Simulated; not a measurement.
# What passes: B chain with two Si atoms in line

The transmission of a B chain with two Si atoms in line, at zero bias (PBE). The grey steps count the channels that the perfect lead has open at each energy, the most that could pass. Both spins are treated alike.

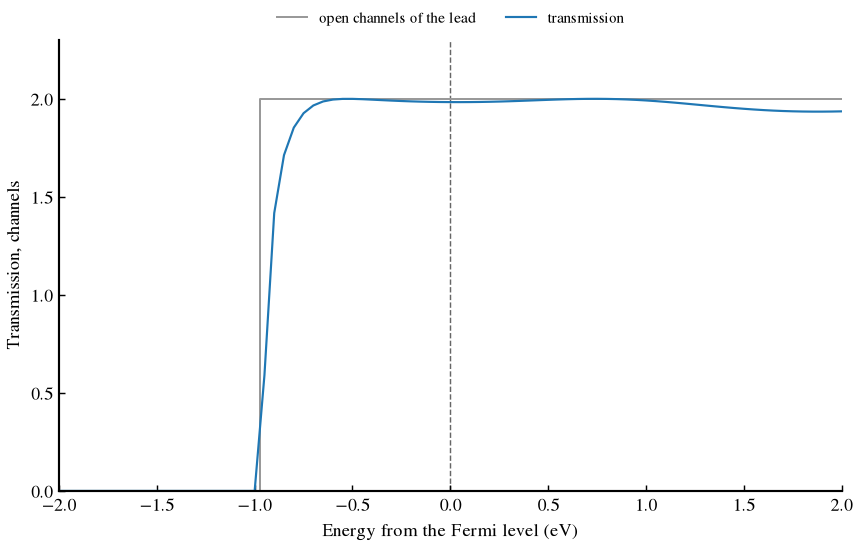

At the Fermi level the lead offers two channels for each spin, of which 1.98 get through. That makes a conductance of 1.98 G₀ (G₀ = 2e²/h). From −0.8 to 2.0 eV over 95 % of what the lead offers passes. The leads are straight, evenly spaced chains, which a free chain of such atoms needn't be.

Unless a measurement is named, the values are calculated.

Cost of the run (SCF and transmission, PBE, SiB7, 16 atoms, k-mesh 1×1×3, cutoff 420 eV): 71 s of wall time on 2 threads of Arm Neoverse V1, shared host.
